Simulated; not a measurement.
**Y on Al(111): change of the work function**

Aim: the work function of Al(111) at several coverages of Y (fcc site), and the dipole that each adsorbate carries.

Method: plane-wave DFT, PBE, built-in PAW.

**1. Starting point**

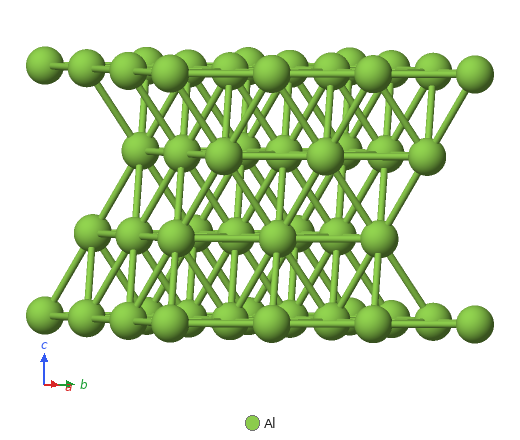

Start, viewed from the side, with the c axis up; aluminium green. 3×3×1 cells are drawn. Some periodic images of atoms are drawn too.

The cell holds 4 atoms: 4 Al. Its edges and angles: a = 2.864 Å, b = 2.864 Å, c = 25.015 Å, α = 90.0°, β = 90.0°, γ = 60.0°. Vacuum lies along c.

As a file:

```cif
data_structure
_symmetry_space_group_name_H-M 'P 1'
_symmetry_Int_Tables_number 1
_cell_length_a 2.8638
_cell_length_b 2.8638
_cell_length_c 25.0148
_cell_angle_alpha 90.000
_cell_angle_beta 90.000
_cell_angle_gamma 60.000
_cell_volume 177.67
loop_
_atom_site_label
_atom_site_type_symbol
_atom_site_fract_x
_atom_site_fract_y
_atom_site_fract_z
_atom_site_occupancy
Al1 Al 0.00000 0.00000 0.35979 1
Al2 Al 0.33333 0.33333 0.45326 1
Al3 Al 0.66667 0.66667 0.54674 1
Al4 Al 0.00000 0.00000 0.64021 1
```

**2. The clean slab**

The bare slab comes first, as the zero from which every change is counted. The two lowest layers are held at bulk places and the upper ones relax. The dipole correction removes the false field that a one-sided slab makes across the periodic vacuum, so each face gets a flat vacuum level of its own.

Contents of input.yaml:

```yaml
crystal:
  lattice:
    - [2.8637824638, 0.0, 0.0]
    - [1.4318912319, 2.4801083646, 0.0]
    - [0.0, 0.0, 25.0148057707]
  atoms:
    - { symbol: Al, position: [0.0, 0.0, 0.3597869231] }
    - { symbol: Al, position: [0.3333333333, 0.3333333333, 0.4532623077] }
    - { symbol: Al, position: [0.6666666667, 0.6666666667, 0.5467376923] }
    - { symbol: Al, position: [0.0, 0.0, 0.6402130769] }
kpoints:
  mp_grid: { grid: [12, 12, 1] }
hamiltonian:
  xc: pbe
scf:
  occupations: { method: fermi_dirac, width: 0.1 }
  convergence: { dr2_threshold: 1.0e-08 }
efield:
  axis: 3
  dipole_correction: true
  ramp_position: 0.97
  ramp_width: 0.06
relax:
  f_tol: 0.02
  max_steps: 60
  constraints: [{ sites: [0, 1] }]
output:
  write_potential: true
  write_density: true
  volumetric_format: npy
```

The run is started by

```
> dft run input.yaml --threads 2 --pin off --max-ram 4096MiB --backend cpu --events-out ev --progress --plain --runs-dir out
```

Numbers of over 12 decimals in the logs are rounded to 6 here.

Log:

```text
Engine: dft, aarch64-unknown-linux-gnu
Pseudopotentials: kind: paw
Pseudopotential: Al, paw, valence charge 3, recommended cutoff 420 eV (normal), Al.paw
Functional definition: PBE
  parameter kappa = 0.804
  parameter beta = 0.066725
  exchange = pbe_x(kappa = kappa, mu = beta*pi^2/3)
  correlation = pbe_c(beta = beta)
Crystal: 4 atoms, lattice volume = 177.667 Å³
Basis set: ecut = 420 eV, 3467 PW (Γ), exchange–correlation on 40×40×360 points (8 copies of the dense FFT grid, shifted against one another)
Bands: 10, of which v1, the nominal top of the filled ones, is band 6 counted from 1 (5 counted from 0)
Symmetry: 6 space group operations
k-points: 19 of 144 (time reversal used)
Non-local potential: Al, projectors of the file, l = 0: 2, l = 1: 2, l = 2: 1
PAW form: soft (Blöchl's): semilocal exchange-correlation on the pseudo side does not see the compensation charge
PAW one-centre angular grid: Al, 110 points (default); XC on 64 Gauss nodes
Initial density: superposition of atomic densities (neutral atoms: chi_scale 0, normalization atom), corrected by the library's trained network
Initial wavefunctions: pseudopotential atomic-orbital guess
Functional: x = pbe(κ = 0.804, μ = 0.219515), c = pbe(β = 0.066725)
SCF iter   1: F=—  HF=-2149.281065 eV  |F-HF|=—  |Δ(HF+E_count)|=         —  Δρ=1.37e-3  dr2=4.13e-2  ethr=1.77e-3  p=-0.000 e·Å  D=-1.79e-14 V/Å  ΔV_dip=0.00 eV  dr2_dipole=1.23e-6  V_vac-E_F(+/−)=3.96/3.96 eV  ⟨swp⟩=8.2  Hψ=1709  notcnv=0
efield: sawtooth ramp at fractional position 0.9700 (set: `efield.ramp_position`, or a place that a band, a saddle search or an elastic batch's reference lends), width 0.0600; the density the first Hamiltonian is built on has a dipole p = -0.000 e·Å; the dipole correction subtracts the counter field D = -1.79e-14 V/Å, which shifts the + side's vacuum level by +0.00 eV against the − side's; the planar-averaged density in the ramp window peaks in size at 6.8e-6 e/Å³
preconditioner: auto → LDOS  [metal: Δε(μ)=0.035 eV  Ē_g=6.481 eV  σ=0.100 eV  W_gap=0.09  n_scr=12 (ndim 8)  ℏωp=9.7 eV  f_vac=0.517  D(μ)=1.93/eV (n_scr^D=10)  β→1.0]
SCF iter   2: F=—  HF=-2149.278663 eV  |F-HF|=—  |Δ(HF+E_count)|=   2.40e-3  Δρ=4.15e-4  dr2=5.50e-4  ethr=3.44e-4  p=-0.000 e·Å  D=-2.16e-5 V/Å  ΔV_dip=0.00 eV  dr2_dipole=9.75e-7  V_vac-E_F(+/−)=4.05/4.05 eV  ⟨swp⟩=1.4  Hψ=364  notcnv=0
SCF iter   3: F=—  HF=-2149.278781 eV  |F-HF|=—  |Δ(HF+E_count)|=   1.18e-4  Δρ=1.46e-4  dr2=1.74e-4  ethr=4.59e-6  p=-0.000 e·Å  D=-1.14e-5 V/Å  ΔV_dip=0.00 eV  dr2_dipole=2.68e-9  V_vac-E_F(+/−)=4.05/4.05 eV  ⟨swp⟩=2.3  Hψ=349  notcnv=0
SCF iter   4: F=—  HF=-2149.278775 eV  |F-HF|=—  |Δ(HF+E_count)|=   6.25e-6  Δρ=2.72e-5  dr2=6.01e-6  ethr=1.45e-6  p=-0.000 e·Å  D=-4.98e-6 V/Å  ΔV_dip=0.00 eV  dr2_dipole=2.20e-9  V_vac-E_F(+/−)=4.05/4.05 eV  ⟨swp⟩=2.6  Hψ=311  notcnv=0
SCF iter   5: F=—  HF=-2149.278723 eV  |F-HF|=—  |Δ(HF+E_count)|=   5.25e-5  Δρ=8.22e-6  dr2=2.22e-7  ethr=5.01e-8  p=-0.000 e·Å  D=-2.02e-6 V/Å  ΔV_dip=0.00 eV  dr2_dipole=6.48e-11  V_vac-E_F(+/−)=4.05/4.05 eV  ⟨swp⟩=2.3  Hψ=315  notcnv=0
SCF iter   6: F=—  HF=-2149.278723 eV  |F-HF|=—  |Δ(HF+E_count)|=   3.20e-7  Δρ=1.90e-6  dr2=2.67e-8  ethr=1.85e-9  p=-0.000 e·Å  D=-6.66e-7 V/Å  ΔV_dip=0.00 eV  dr2_dipole=4.13e-15  V_vac-E_F(+/−)=4.05/4.05 eV  ⟨swp⟩=2.4  Hψ=314  notcnv=0
SCF iter   7: F=-2149.278723 eV  HF=-2149.278723 eV  |F-HF|=4.15e-9  |Δ(HF+E_count)|=   1.70e-8  Δρ=3.92e-7  dr2=9.37e-10  ethr=8.33e-11  p=-0.000 e·Å  D=-7.30e-8 V/Å  ΔV_dip=0.00 eV  dr2_dipole=1.46e-13  V_vac-E_F(+/−)=4.05/4.05 eV  ⟨swp⟩=9.1  Hψ=1233  notcnv=0
SCF 1 converged in 7 iterations: F = -2149.278723 eV  dr2 = 9.37e-10
  greatest PAW one-centre occupation: 0.462 electrons in one spin orbital (limit 2), on the Al atom at site 0 (counted from 0), in its partial waves of l = 0
relax step   1: F+E_penalty+E_count = -2149.27872285 eV  Δ(F+E_penalty+E_count) = +0.000e0 eV  max|allowed force component| = 1.320e-1 eV/Å  Δτ_max = 0.0000 Å  (7 SCF iters, accepted)
Initial density: handed on by an earlier stage of this run
Initial wavefunctions: those handed on with the density
iter 1 solved again at ethr=3.27e-4 eV; its pass at ethr=3.10e-3 eV (dr2=3.92e-2 eV) is discarded
SCF iter   1: F=—  HF=-2149.285072 eV  |F-HF|=—  |Δ(HF+E_count)|=         —  Δρ=1.34e-3  dr2=3.83e-2  ethr=3.27e-4  p=-0.000 e·Å  D=-7.52e-8 V/Å  ΔV_dip=0.00 eV  dr2_dipole=4.72e-3  V_vac-E_F(+/−)=4.05/4.05 eV  ⟨swp⟩=1.2  Hψ=1170  notcnv=0
efield: sawtooth ramp at fractional position 0.9700 (set: `efield.ramp_position`, or a place that a band, a saddle search or an elastic batch's reference lends), width 0.0600; the density the first Hamiltonian is built on has a dipole p = -0.000 e·Å; the dipole correction subtracts the counter field D = -7.52e-8 V/Å, which shifts the + side's vacuum level by +0.00 eV against the − side's; the planar-averaged density in the ramp window peaks in size at 1.7e-7 e/Å³
preconditioner: auto → LDOS  [metal: Δε(μ)=0.063 eV  Ē_g=6.503 eV  σ=0.100 eV  W_gap=0.15  n_scr=12 (ndim 8)  ℏωp=9.7 eV  f_vac=0.521  D(μ)=1.95/eV (n_scr^D=10)  β→1.0]
SCF iter   2: F=—  HF=-2149.281980 eV  |F-HF|=—  |Δ(HF+E_count)|=   3.09e-3  Δρ=4.25e-4  dr2=1.25e-3  ethr=3.19e-4  p=0.000 e·Å  D=1.82e-7 V/Å  ΔV_dip=-0.00 eV  dr2_dipole=2.59e-4  V_vac-E_F(+/−)=4.03/4.03 eV  ⟨swp⟩=2.1  Hψ=258  notcnv=0
SCF iter   3: F=—  HF=-2149.281849 eV  |F-HF|=—  |Δ(HF+E_count)|=   1.31e-4  Δρ=1.92e-4  dr2=2.96e-4  ethr=1.04e-5  p=0.000 e·Å  D=6.48e-5 V/Å  ΔV_dip=-0.00 eV  dr2_dipole=1.61e-6  V_vac-E_F(+/−)=4.02/4.02 eV  ⟨swp⟩=2.4  Hψ=337  notcnv=0
SCF iter   4: F=—  HF=-2149.281822 eV  |F-HF|=—  |Δ(HF+E_count)|=   2.67e-5  Δρ=2.12e-5  dr2=3.32e-6  ethr=2.46e-6  p=0.000 e·Å  D=8.41e-5 V/Å  ΔV_dip=-0.00 eV  dr2_dipole=8.88e-8  V_vac-E_F(+/−)=4.02/4.02 eV  ⟨swp⟩=2.3  Hψ=272  notcnv=0
SCF iter   5: F=—  HF=-2149.281817 eV  |F-HF|=—  |Δ(HF+E_count)|=   5.30e-6  Δρ=7.09e-6  dr2=1.97e-7  ethr=2.77e-8  p=0.000 e·Å  D=7.28e-5 V/Å  ΔV_dip=-0.00 eV  dr2_dipole=1.99e-8  V_vac-E_F(+/−)=4.02/4.02 eV  ⟨swp⟩=2.4  Hψ=343  notcnv=0
SCF iter   6: F=—  HF=-2149.281817 eV  |F-HF|=—  |Δ(HF+E_count)|=   1.41e-7  Δρ=1.36e-6  dr2=1.11e-8  ethr=1.64e-9  p=0.000 e·Å  D=6.54e-5 V/Å  ΔV_dip=-0.00 eV  dr2_dipole=2.37e-11  V_vac-E_F(+/−)=4.02/4.02 eV  ⟨swp⟩=2.5  Hψ=297  notcnv=0
SCF iter   7: F=-2149.281817 eV  HF=-2149.281817 eV  |F-HF|=2.26e-9  |Δ(HF+E_count)|=   5.33e-9  Δρ=3.42e-7  dr2=9.00e-10  ethr=8.33e-11  p=0.000 e·Å  D=6.31e-5 V/Å  ΔV_dip=-0.00 eV  dr2_dipole=5.33e-14  V_vac-E_F(+/−)=4.02/4.02 eV  ⟨swp⟩=9.1  Hψ=1236  notcnv=0
SCF 2 converged in 7 iterations: F = -2149.281817 eV  dr2 = 9.00e-10
  greatest PAW one-centre occupation: 0.463 electrons in one spin orbital (limit 2), on the Al atom at site 3 (counted from 0), in its partial waves of l = 0
relax step   2: F+E_penalty+E_count = -2149.28181683 eV  Δ(F+E_penalty+E_count) = -3.094e-3 eV  max|allowed force component| = 5.697e-2 eV/Å  Δτ_max = 0.0619 Å  (7 SCF iters, accepted)
SCF iter   1: F=—  HF=-2149.282212 eV  |F-HF|=—  |Δ(HF+E_count)|=         —  Δρ=2.15e-4  dr2=1.06e-3  ethr=4.10e-5  p=0.000 e·Å  D=6.31e-5 V/Å  ΔV_dip=-0.00 eV  dr2_dipole=1.83e-4  V_vac-E_F(+/−)=4.02/4.02 eV  ⟨swp⟩=2.3  Hψ=665  notcnv=0
efield: sawtooth ramp at fractional position 0.9700 (set: `efield.ramp_position`, or a place that a band, a saddle search or an elastic batch's reference lends), width 0.0600; the density the first Hamiltonian is built on has a dipole p = 0.000 e·Å; the dipole correction subtracts the counter field D = 6.31e-5 V/Å, which shifts the + side's vacuum level by -0.00 eV against the − side's; the planar-averaged density in the ramp window peaks in size at 5.2e-8 e/Å³
preconditioner: auto → LDOS  [metal: Δε(μ)=0.068 eV  Ē_g=6.492 eV  σ=0.100 eV  W_gap=0.16  n_scr=12 (ndim 8)  ℏωp=9.7 eV  f_vac=0.520  D(μ)=1.91/eV (n_scr^D=10)  β→1.0]
SCF iter   2: F=—  HF=-2149.282106 eV  |F-HF|=—  |Δ(HF+E_count)|=   1.05e-4  Δρ=1.28e-4  dr2=8.40e-5  ethr=8.82e-6  p=0.000 e·Å  D=7.97e-5 V/Å  ΔV_dip=-0.00 eV  dr2_dipole=8.18e-7  V_vac-E_F(+/−)=4.02/4.02 eV  ⟨swp⟩=1.6  Hψ=363  notcnv=0
SCF iter   3: F=—  HF=-2149.282096 eV  |F-HF|=—  |Δ(HF+E_count)|=   1.06e-5  Δρ=2.29e-5  dr2=9.96e-6  ethr=7.00e-7  p=-0.000 e·Å  D=-1.38e-5 V/Å  ΔV_dip=0.00 eV  dr2_dipole=1.95e-6  V_vac-E_F(+/−)=4.02/4.02 eV  ⟨swp⟩=2.7  Hψ=381  notcnv=0
SCF iter   4: F=—  HF=-2149.282096 eV  |F-HF|=—  |Δ(HF+E_count)|=   1.92e-7  Δρ=5.61e-6  dr2=6.74e-7  ethr=8.30e-8  p=-0.000 e·Å  D=-3.55e-5 V/Å  ΔV_dip=0.00 eV  dr2_dipole=1.17e-7  V_vac-E_F(+/−)=4.02/4.02 eV  ⟨swp⟩=1.4  Hψ=224  notcnv=0
SCF iter   5: F=-2149.282096 eV  HF=-2149.282096 eV  |F-HF|=7.79e-9  |Δ(HF+E_count)|=   4.76e-8  Δρ=9.72e-7  dr2=3.57e-9  ethr=8.33e-11  p=-0.000 e·Å  D=-4.17e-5 V/Å  ΔV_dip=0.00 eV  dr2_dipole=4.91e-10  V_vac-E_F(+/−)=4.02/4.02 eV  ⟨swp⟩=8.5  Hψ=1456  notcnv=0
SCF 3 converged in 5 iterations: F = -2149.282096 eV  dr2 = 3.57e-9
  greatest PAW one-centre occupation: 0.463 electrons in one spin orbital (limit 2), on the Al atom at site 0 (counted from 0), in its partial waves of l = 0
relax step   3: F+E_penalty+E_count = -2149.28209604 eV  Δ(F+E_penalty+E_count) = -2.792e-4 eV  max|allowed force component| = 2.389e-3 eV/Å  Δτ_max = 0.0093 Å  (5 SCF iters, accepted)
NSCF: frozen V_eff on 19 k-points
the band table was solved once a step of the walk had ended and its energy, with any forces and stress, was formed, with the checks that follow a solve (2035 applications of the Hamiltonian). They found nothing against the state; the energy, forces and stress were not computed again (output.eigenvalues in the input reference)
WARN: The input density's exchange-correlation potential varies sharply where the density is thin. Do not read a vacuum level from v_tot or v_xc, or from such a field of the output density. On a cell that repeats whose density bears no net charge and no dipole along the vacuum's axis use v_es (v_loc + v_h of the components); under efield.dipole_correction with no amplitude use v_es + v_field, which holds any external [...]
SCF converged after 5 iterations
Free energy (F): -2149.282096 eV
Harris-Foulkes:  -2149.282096 eV  (|F-HF|=7.79e-9)
Internal energy: -2149.219587 eV  (E = F + TS)
E sigma→0 (E₀):  -2149.250841 eV
Entropy (-TS):   -0.062509 eV (-15.627 meV/atom)
Fermi energy:    0.479266 eV
Dipole field:    D = -0.000073 V/Å  (p = -0.000072 e·Å, saw-weighted, corrected)
Work function:   Φ+ = 4.0205 eV   Φ− = 4.0187 eV
Levels:          The Fermi level and band energies are counted from a zero that moves with the ramp; work functions are not
--- Per-component energies (eV) ---
  E_band       = -44.413710
  E_kinetic    = 87.546440
  E_local      = -3014.590194  (includes V_loc(G=0)·N_el)
  E_nonlocal   = 41.703702
  E_hartree    = 1484.218628
  E_xc         = -156.809171
  E_vxc        = -112.957825  (∫ρ·V_xc dr)
  E_paw        = -1869.225999  (= ΣΔE_a)
  E_vpaw       = -14.554873  (= ΣTr[D̂ρ^β])
  E_aug_tail   = -0.000009  (compensation charges beyond the density's cutoff)
  E_efield     = 0.000000  (sawtooth field / dipole correction)
  E_vefield    = -0.000024  (∫n·V_field dr)
  E_ewald      = 1277.937017
  E_smearing   = -0.062509  (= −TS)
  E_closure    = -0.000000  (closes the sum)
  Σ components = -2149.282096   (vs F -2149.282096, Δ=0.00e0)
--- Forces (eV/Å), atoms counted from 1 ---
  atom   1  Al    -0.00000000     0.00000000     0.01001900
  atom   2  Al    -0.00000000     0.00000000    -0.01099822
  atom   3  Al     0.00000000    -0.00000000    -0.00139935
  atom   4  Al    -0.00000000    -0.00000000     0.00238930
  max |Σ_I F_I| component: 1.07e-5 eV/Å
--- Band table (eV; the first three rows and the last of 19) ---
  k-point 0: bands = ["-10.3221", "-9.2285", "-7.6200", "-5.3461", "-2.8883", "0.0394", "2.5925", "4.0136", "4.4355", "5.4494"]
  k-point 1: bands = ["-10.1555", "-9.0628", "-7.4556", "-5.1818", "-2.7320", "0.1950", "2.7478", "4.1769", "4.6017", "5.6108"]
  k-point 2: bands = ["-9.6568", "-8.5668", "-6.9634", "-4.6912", "-2.2635", "0.6555", "3.1920", "4.6420", "5.0801", "5.6506"]
  k-point 18: bands = ["-2.6054", "-2.5276", "-2.5272", "-1.6010", "-1.5972", "-1.4746", "-0.1635", "-0.1632", "0.8321", "2.3628"]
--- Relaxed structure (3 steps of the walk, 3 accepted, 0 SCFs on fresh bases) ---
  F+E_penalty+E_count = -2149.28209604 eV   max|allowed force component| = 2.389e-3 eV/Å
  atoms:
    - { symbol: Al, position: [0.0, 0.0, 0.3597869231] }
    - { symbol: Al, position: [0.333333, 0.333333, 0.453262] }
    - { symbol: Al, position: [0.666667, 0.666667, 0.544636] }
    - { symbol: Al, position: [0, 0, 0.637923] }
```

The job ended after 5.9 s (2 threads of Arm Neoverse V1, shared host; peak memory 0.34 GiB; 11 s of CPU time).

The steps of the relaxation:

```tsv
step	energy less that of the first step (eV)	largest force component (eV/Å)
1	0.0000	0.1320
2	-0.0031	0.0570
3	-0.0034	0.0024
```

The run keeps the 6 symmetry operations that it works with, so distortions that break them were not tested.

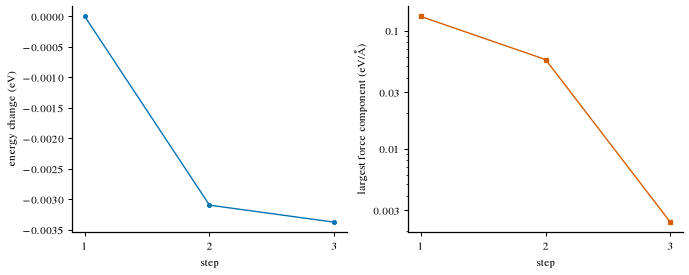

Energy and largest force along the relaxation.

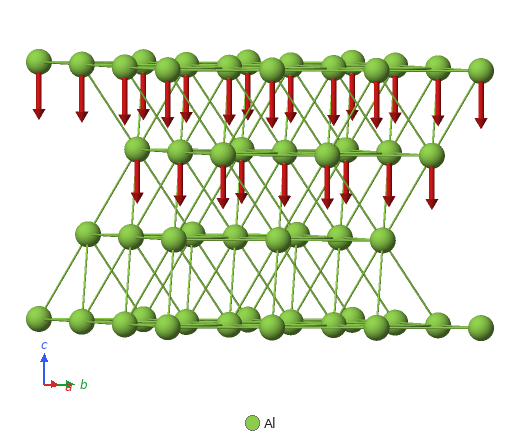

Displacements in the relaxation, exaggerated; the longest in the cell stands for 0.06 Å. 3×3×1 cells are drawn. Some periodic images of atoms are drawn too.

The atoms that moved most (Å):

```tsv
atom	dx	dy	dz	length
Al4	0.000	0.000	-0.057	0.057
Al3	0.000	0.000	-0.053	0.053
```

Final coordinates:

```xyz
4
Lattice="2.8638 0.0000 0.0000 1.4319 2.4801 0.0000 0.0000 0.0000 25.0148" Properties=species:S:1:pos:R:3
Al    0.0000    0.0000    9.0000
Al    1.4319    0.8267   11.3383
Al    2.8638    1.6534   13.6240
Al    0.0000    0.0000   15.9575
```

This step gave:

```
energy at zero smearing   : -2149.2508 eV
work function, upper face : 4.021 eV
dipole along the normal   : -7.20e-5 e·Å
```

Running mean over 2.338 Å of the planar mean; the ramp of the sawtooth is left out. Table of electron's electrostatic potential energy less the Fermi level by z:

```tsv
z (Å)	electron's electrostatic potential energy less the Fermi level (eV)
4	4.02
5	4.01
6	3.92
7	2.91
8	-1.37
9	-4.40
10	-4.58
11	-4.61
12	-4.78
13	-4.77
14	-4.62
15	-4.59
16	-4.37
17	-1.17
18	3.02
19	3.93
20	4.01
21	4.02
```

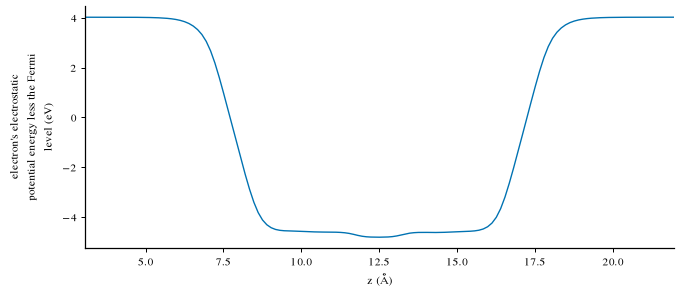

Electron's electrostatic potential energy less the Fermi level, plotted against z.

The relaxation took 3 steps and lowered the energy by 0.0034 eV; the largest force on the free atoms ends at 0.0024 eV/Å.

The work function of the upper face is 4.02 eV.

(Part 1 of 3 ends here.)

[Logs are printed without paths, hosts, clocks, repeated set-up lines and the standing remarks that a program may print on its own settings, such as how far it seeks lower states.]

[Hosts, paths, dates, database ids (printed as entryN), source tags and the programs' standing remarks are cut or masked in the printed files.]

[Maps of the electrostatic potential energy from the program leave out the sawtooth potential of an applied field or a dipole correction, so their vacuum need not be flat; planar profiles and work functions include it.]
